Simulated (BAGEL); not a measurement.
# B3LYP/cc-pVDZ (density fitting with qzvpp-jkfit) run of CH4S2Si (SMILES CS[Si]S)

What is the energy change on altering one bond length of CH4S2Si at B3LYP/cc-pVDZ (density fitting with qzvpp-jkfit)? 

Program for the calculation: BAGEL 1.2.2.

2 further runs of the same task are left out: 2 set aside as unsound or not needed.

## 1. Starting point

CH4S2Si has 8 atoms, charge 0, and is taken as a singlet. SMILES: `CS[Si]S`. The coordinates come from a PBE0-D4/def2-TZVP relaxation. This is a higher conformer, about 8 kJ/mol above the lowest found by a separate search.

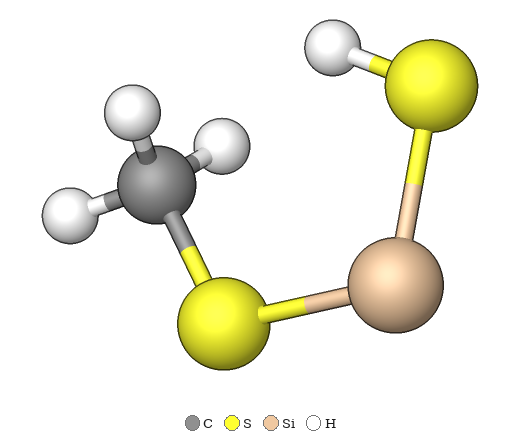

Viewed from a chosen angle; carbon grey, sulfur yellow, silicon light orange, hydrogen white.

## 2. The energy at B3LYP/cc-pVDZ (density fitting with qzvpp-jkfit)

input.json reads:

```json
{ "bagel" : [

{
  "title" : "molecule",
  "basis" : "cc-pvdz.json",
  "df_basis" : "qzvpp-jkfit",
  "angstrom" : "true",
  "geometry" : [
    { "atom" : "C", "xyz" : [   -0.071800,    1.051200,   -0.291200 ] },
    { "atom" : "S", "xyz" : [    0.162900,    0.625600,    1.450300 ] },
    { "atom" : "Si", "xyz" : [    0.299000,   -1.470800,    1.791100 ] },
    { "atom" : "S", "xyz" : [    0.104000,   -2.397700,   -0.136100 ] },
    { "atom" : "H", "xyz" : [   -0.129800,    2.138200,   -0.344500 ] },
    { "atom" : "H", "xyz" : [   -1.002100,    0.630000,   -0.672400 ] },
    { "atom" : "H", "xyz" : [    0.773400,    0.714000,   -0.891300 ] },
    { "atom" : "H", "xyz" : [   -0.043300,   -1.347400,   -0.961600 ] }
  ]
},
{
  "title" : "ks",
  "xc_func" : "b3lyp"
},
{
  "title" : "print",
  "file" : "orbitals.molden",
  "orbitals" : "true"
}

]}
```

The basis set cc-pVDZ is read from a file made from the Basis Set Exchange's data (not shown).

The run is started by

```bash
$ BAGEL_NUM_THREADS=1 BAGEL input.json > input.out
```

The log of the run:

```text
* using 1 threads per process

  ===============================================================
  ===============================================================

  *** Geometry ***

  { "atom" : "C", "xyz" : [     -0.135682,      1.986480,     -0.550288 ] },
  { "atom" : "S", "xyz" : [      0.307836,      1.182213,      2.740670 ] },
  { "atom" : "Si", "xyz" : [      0.565028,     -2.779409,      3.384688 ] },
  { "atom" : "S", "xyz" : [      0.196532,     -4.530996,     -0.257192 ] },
  { "atom" : "H", "xyz" : [     -0.245286,      4.040612,     -0.651011 ] },
  { "atom" : "H", "xyz" : [     -1.893695,      1.190527,     -1.270652 ] },
  { "atom" : "H", "xyz" : [      1.461514,      1.349264,     -1.684313 ] },
  { "atom" : "H", "xyz" : [     -0.081825,     -2.546217,     -1.817161 ] },

  Number of auxiliary basis functions:      531

  Since a DF basis is specified, we compute 2- and 3-index integrals:
    o Being stored without compression. Storage requirement is 0.033 GB

  Number of basis functions:       88
  Number of electrons      :       56

    * METHOD: MOLECULE                             0.44

  *** Kohn-Sham DFT ***

    * Removing 14524 points whose weight is below 1.00e-10
    * Grid points: 104724

  === Nuclear Repulsion ===
   253.6936813559

       - DIIS with orbital gradients will be used.

  === KS iteration (b3lyp / cc-pvdz.json) ===
      0      -1101.98977713          0.09282539           0.72
      1      -1069.04072681          0.16153666           0.67
      2      -1092.46011859          0.09876527           0.66
      3      -1097.90141277          0.13601439           0.56
      4      -1117.30749337          0.09456151           0.50
      5      -1125.90056922          0.02617869           0.58
      6      -1126.28165447          0.01416448           0.69
      7      -1126.36646784          0.01075736           0.71
      8      -1126.46114344          0.00342413           0.62
      9      -1126.46866236          0.00107705           0.48
     10      -1126.46985225          0.00023433           0.63
     11      -1126.46989675          0.00007623           0.69
     12      -1126.46990077          0.00002042           0.70
     13      -1126.46990118          0.00000274           0.69
     14      -1126.46990119          0.00000113           0.68
     15      -1126.46990119          0.00000059           0.67
     16      -1126.46990119          0.00000021           0.57
     17      -1126.46990119          0.00000008           0.39
     18      -1126.46990119          0.00000007           0.65
     19      -1126.46990119          0.00000001           0.73
    * SCF iteration converged.

    * Permanent dipole moment:
           (    0.120243,    -0.594002,     0.758806) a.u.

    * METHOD: KS                                  13.60

    * METHOD: PRINT                                0.01

  ===============================================================
```

It took 14 s on 1 thread of Intel Xeon 6975P-C (Granite Rapids), shared host; peak memory 0.47 GiB.

## 3. The distorted shape, same level

calc.json reads:

```json
{ "bagel" : [

{
  "title" : "molecule",
  "basis" : "cc-pvdz.json",
  "df_basis" : "qzvpp-jkfit",
  "angstrom" : true,
  "geometry" : [
    { "atom" : "C", "xyz" : [    0.393388,    1.261817,   -0.100585 ] },
    { "atom" : "S", "xyz" : [    0.628088,    0.836217,    1.640915 ] },
    { "atom" : "Si", "xyz" : [    0.764188,   -1.260183,    1.981715 ] },
    { "atom" : "S", "xyz" : [    0.569188,   -2.187083,    0.054515 ] },
    { "atom" : "H", "xyz" : [    0.335388,    2.348817,   -0.153885 ] },
    { "atom" : "H", "xyz" : [   -1.002100,    0.630000,   -0.672400 ] },
    { "atom" : "H", "xyz" : [    1.238588,    0.924617,   -0.700685 ] },
    { "atom" : "H", "xyz" : [    0.421888,   -1.136783,   -0.770985 ] }
  ]
},
{
  "title" : "ks",
  "xc_func" : "b3lyp"
},
{
  "title" : "print",
  "file" : "orbitals.molden",
  "orbitals" : true
}

]}
```

The basis set cc-pVDZ is read from a file made from the Basis Set Exchange's data (not shown).

The run is started by

```bash
$ BAGEL_NUM_THREADS=1 BAGEL calc.json > calc.out
```

The log of the run:

```text
* using 1 threads per process

  ===============================================================
  ===============================================================

  *** Geometry ***

  { "atom" : "C", "xyz" : [      0.743396,      2.384489,     -0.190078 ] },
  { "atom" : "S", "xyz" : [      1.186914,      1.580221,      3.100880 ] },
  { "atom" : "Si", "xyz" : [      1.444106,     -2.381401,      3.744899 ] },
  { "atom" : "S", "xyz" : [      1.075609,     -4.132988,      0.103018 ] },
  { "atom" : "H", "xyz" : [      0.633791,      4.438621,     -0.290801 ] },
  { "atom" : "H", "xyz" : [     -1.893695,      1.190527,     -1.270652 ] },
  { "atom" : "H", "xyz" : [      2.340592,      1.747273,     -1.324103 ] },
  { "atom" : "H", "xyz" : [      0.797253,     -2.148209,     -1.456950 ] },

  Number of auxiliary basis functions:      531

  Since a DF basis is specified, we compute 2- and 3-index integrals:
    o Being stored without compression. Storage requirement is 0.033 GB

  Number of basis functions:       88
  Number of electrons      :       56

    * METHOD: MOLECULE                             0.42

  *** Kohn-Sham DFT ***

    * Removing 13943 points whose weight is below 1.00e-10
    * Grid points: 105305

  === Nuclear Repulsion ===
   251.9259096777

       - DIIS with orbital gradients will be used.

  === KS iteration (b3lyp / cc-pvdz.json) ===
      0      -1102.01295258          0.09149892           0.72
      1      -1070.56439003          0.15403808           0.48
      2      -1094.28563502          0.09691782           0.55
      3      -1101.36589329          0.11883603           0.66
      4      -1123.11345870          0.05777105           0.66
      5      -1124.71064835          0.04321310           0.66
      6      -1126.23096022          0.01263940           0.68
      7      -1126.28519116          0.01059990           0.66
      8      -1126.39758338          0.00150824           0.67
      9      -1126.39854561          0.00102829           0.55
     10      -1126.39949063          0.00023339           0.37
     11      -1126.39953187          0.00007780           0.70
     12      -1126.39953557          0.00003512           0.77
     13      -1126.39953598          0.00002649           0.75
     14      -1126.39953653          0.00000494           0.70
     15      -1126.39953655          0.00000279           0.46
     16      -1126.39953655          0.00000088           0.62
     17      -1126.39953655          0.00000030           0.68
     18      -1126.39953655          0.00000020           0.69
     19      -1126.39953655          0.00000003           0.67
     20      -1126.39953655          0.00000002           0.69
     21      -1126.39953655          0.00000001           0.53
    * SCF iteration converged.

    * Permanent dipole moment:
           (   -0.040666,    -0.573561,     0.612826) a.u.

    * METHOD: KS                                  14.62

    * METHOD: PRINT                                0.01

  ===============================================================
```

It took 16 s on 1 thread of Intel Xeon 6975P-C (Granite Rapids), shared host; peak memory 0.48 GiB.

## 4. Outcome

At B3LYP/cc-pVDZ (density fitting with qzvpp-jkfit):

```
                                                         quantity           value
                                        first shape: total energy  -1126.46990 Eh
                                       first shape: dipole moment          2.47 D
                                         first shape: HOMO energy        -6.73 eV
                                         first shape: LUMO energy        -2.00 eV
                                       first shape: HOMO–LUMO gap         4.73 eV
                                    distorted shape: total energy  -1126.39954 Eh
                                   distorted shape: dipole moment          2.14 D
                                     distorted shape: HOMO energy        -6.79 eV
                                     distorted shape: LUMO energy        -2.16 eV
                                   distorted shape: HOMO–LUMO gap         4.63 eV
energy change with the C1–H6 bond stretched from 1.090 to 1.635 Å        1.915 eV
```

**Reading.** With the C1–H6 bond stretched from 1.090 to 1.635 Å the energy rises by 1.91 eV (44 kcal/mol). The first shape isn't relaxed at this level, so the change isn't measured from a minimum.
